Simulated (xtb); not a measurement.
# C3H10Si2 (SMILES [SiH3]/C=C/C[SiH3]) at GFN2-xTB

Aim: the vertical ionisation energy of C3H10Si2 at GFN2-xTB, from 2 runs. 

Program for the calculation: xtb 6.7.1.

11 further runs of the same task are left out: 11 set aside as unsound or not needed.

## 1. Starting point

C3H10Si2: 15 atoms, total charge 0, spin state singlet. As SMILES, `[SiH3]/C=C/C[SiH3]`. The coordinates come from a GFN2-xTB relaxation. This is one conformer, not always the lowest.

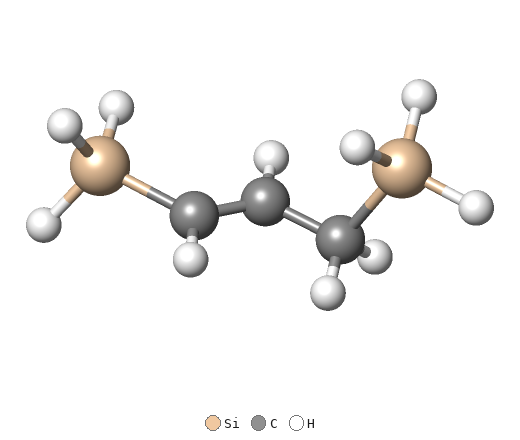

Viewed from a chosen angle; silicon light orange, carbon grey, hydrogen white.

## 2. Energy and forces at GFN2-xTB

File coord:

```
$coord
     -1.364533440070     -4.955636686480      1.530149037632  si
      0.598495160930     -2.177531413406      0.555900734081  c
     -0.128255712078     -0.379627081176     -1.040483204219  c
      1.399209914457      1.858923588794     -1.768689166343  c
      0.212461908192      4.820275604173     -0.073189092807  si
     -1.684653045581     -4.946830562739      4.284538247842  h
     -0.092974525332     -7.305870170416      0.794214095658  h
     -3.844534416984     -4.823450344062      0.310425310492  h
      2.480832456409     -2.028564303002      1.357957193156  h
     -1.997742869909     -0.461244352499     -1.870809966118  h
      3.383441242575      1.550539182517     -1.299583553166  h
      1.274242325835      2.161090796122     -3.805341497159  h
      0.474207873714      4.467407044922      2.655556533892  h
     -2.443302495574      5.244311249278     -0.719683297302  h
      1.733105623417      6.976188550713     -0.910980272898  h
$end
```

The run is started by

```sh
$ xtb --grad -- coord > run.log
```

The log of the run:

```text
* xtb version 6.7.1
[...]
          :  # basis functions                  42          :
[...]
          :  # electrons                        30          :
[...]
          :  Hamiltonian                  GFN2-xTB          :
[...]
          :  net charge                          0          :
          :  unpaired electrons                  0          :
[...]
   *** convergence criteria satisfied after 12 iterations ***
[...]
         ::                     SUMMARY                     ::
         :::::::::::::::::::::::::::::::::::::::::::::::::::::
         :: total energy             -14.940735860453 Eh    ::
         :: gradient norm              0.000356610163 Eh/a0 ::
         :: HOMO-LUMO gap              4.186518898337 eV    ::
         ::.................................................::
         :: SCC energy               -15.156980147475 Eh    ::
         :: -> isotropic ES            0.024351731033 Eh    ::
         :: -> anisotropic ES          0.007349786451 Eh    ::
         :: -> anisotropic XC          0.010528943054 Eh    ::
         :: -> dispersion             -0.010120427833 Eh    ::
         :: repulsion energy           0.216244287022 Eh    ::
         :: add. restraining           0.000000000000 Eh    ::
         :: total charge               0.000000000000 e     ::
         :::::::::::::::::::::::::::::::::::::::::::::::::::::
[...]
        15        2.0000           -0.3750262             -10.2050 (HOMO)
        16                         -0.2211745              -6.0185 (LUMO)
[...]
     #   Z          covCN         q      C6AA      α(0)
     1  14 si       3.648     0.435    99.161    19.093
     2   6 c        2.788    -0.157    32.051     9.273
     3   6 c        2.929    -0.032    28.788     8.799
     4   6 c        3.703    -0.148    23.522     6.934
     5  14 si       3.656     0.453    98.641    19.039
     6   1 h        0.917    -0.110     5.920     3.805
     7   1 h        0.917    -0.108     5.858     3.785
     8   1 h        0.918    -0.114     6.069     3.853
     9   1 h        0.925     0.013     2.849     2.640
    10   1 h        0.925     0.009     2.899     2.663
    11   1 h        0.924     0.022     2.709     2.574
    12   1 h        0.924     0.024     2.680     2.560
    13   1 h        0.919    -0.094     5.351     3.618
    14   1 h        0.918    -0.094     5.374     3.625
[...]
molecular dipole:
                 x           y           z       tot (Debye)
 q only:       -0.030       0.445       0.037
   full:        0.142       0.348      -0.165       1.044
molecular quadrupole (traceless):
[...]
          | TOTAL ENERGY              -14.940735860453 Eh   |
          | GRADIENT NORM               0.000356610163 Eh/α |
          | HOMO-LUMO GAP               4.186518898337 eV   |
           -------------------------------------------------
[...]
```

Standard error:

```text
normal termination of xtb
```

Wall time 0.033 s (1 thread of Intel Xeon Platinum 8488C (Sapphire Rapids), shared host).

## 3. The doublet cation, same level

File in.coord:

```
$coord angs
    -0.7220800    -2.6224100     0.8097200  Si
     0.3167100    -1.1523000     0.2941700  C
    -0.0678700    -0.2008900    -0.5506000  C
     0.7404300     0.9837000    -0.9359500  C
     0.1124300     2.5507800    -0.0387300  Si
    -0.8914800    -2.6177500     2.2672800  H
    -0.0492000    -3.8661000     0.4202800  H
    -2.0344400    -2.5524600     0.1642700  H
     1.3128000    -1.0734700     0.7186000  H
    -1.0571600    -0.2440800    -0.9899900  H
     1.7904400     0.8205100    -0.6877100  H
     0.6743000     1.1436000    -2.0137000  H
     0.2509400     2.3640500     1.4052600  H
    -1.2929400     2.7751700    -0.3808400  H
     0.9171200     3.6916400    -0.4820700  H
$end
```

The run is started by

```sh
$ xtb in.coord --chrg 1 -u 1 --grad --gfn2 | tee run.log
```

The log of the run (excerpt; [...] marks lines left out):

```text
* xtb version 6.7.1
[...]
          :  # basis functions                  42          :
[...]
          :  # electrons                        29          :
[...]
          :  Hamiltonian                  GFN2-xTB          :
[...]
          :  net charge                          1          :
          :  unpaired electrons                  1          :
[...]
   *** convergence criteria satisfied after 15 iterations ***
[...]
         ::                     SUMMARY                     ::
         :::::::::::::::::::::::::::::::::::::::::::::::::::::
         :: total energy             -14.467680847686 Eh    ::
         :: gradient norm              0.080418860214 Eh/a0 ::
         :: HOMO-LUMO gap              4.082352291457 eV    ::
         ::.................................................::
         :: SCC energy               -14.683925134714 Eh    ::
         :: -> isotropic ES            0.103567081827 Eh    ::
         :: -> anisotropic ES         -0.006647306401 Eh    ::
         :: -> anisotropic XC          0.009918204935 Eh    ::
         :: -> dispersion             -0.008309482564 Eh    ::
         :: repulsion energy           0.216244287028 Eh    ::
         :: add. restraining           0.000000000000 Eh    ::
         :: total charge               1.000000000000 e     ::
         :::::::::::::::::::::::::::::::::::::::::::::::::::::
[...]
        15        1.0021           -0.5666984             -15.4206 (HOMO)
        16                         -0.4166747             -11.3383 (LUMO)
[...]
molecular dipole:
                 x           y           z       tot (Debye)
 q only:       -0.131       0.030       0.315
   full:        0.138      -0.068       0.132       0.515
molecular quadrupole (traceless):
[...]
          | TOTAL ENERGY              -14.467680847686 Eh   |
          | GRADIENT NORM               0.080418860214 Eh/α |
          | HOMO-LUMO GAP               4.082352291457 eV   |
           -------------------------------------------------
[...]
```

Standard error:

```text
normal termination of xtb
```

Wall time 0.034 s (1 thread of Intel Xeon Platinum 8488C (Sapphire Rapids), shared host).

## 4. Summary of results

At GFN2-xTB:

```
                                          quantity          value
                    singlet C3H10Si2: total energy   -14.94074 Eh
                   singlet C3H10Si2: dipole moment         1.04 D
                     singlet C3H10Si2: HOMO energy      -10.21 eV
                     singlet C3H10Si2: LUMO energy       -6.02 eV
                   singlet C3H10Si2: HOMO–LUMO gap        4.19 eV
               singlet C3H10Si2: dispersion energy  -26.57 kJ/mol
        singlet C3H10Si2: largest force on an atom     0.011 eV/Å
  singlet C3H10Si2: mean polarisability (D4 model)     95.9 bohr³
                      doublet cation: total energy   -14.46768 Eh
       doublet cation: HOMO energy (partly filled)      -15.42 eV
                       doublet cation: LUMO energy      -11.34 eV
                 doublet cation: dispersion energy  -21.82 kJ/mol
          doublet cation: largest force on an atom     2.427 eV/Å
    doublet cation: mean polarisability (D4 model)     88.4 bohr³
vertical ionisation energy (to the doublet cation)      12.872 eV
```

What this shows: Removing an electron at fixed nuclei costs 12.87 eV (1242 kJ/mol). xTB total energies overstate such differences by several eV unless an empirical shift is taken off; none is applied here. Mulliken charges (doublet cation) run from -0.12 on C4 to +0.51 on Si5.
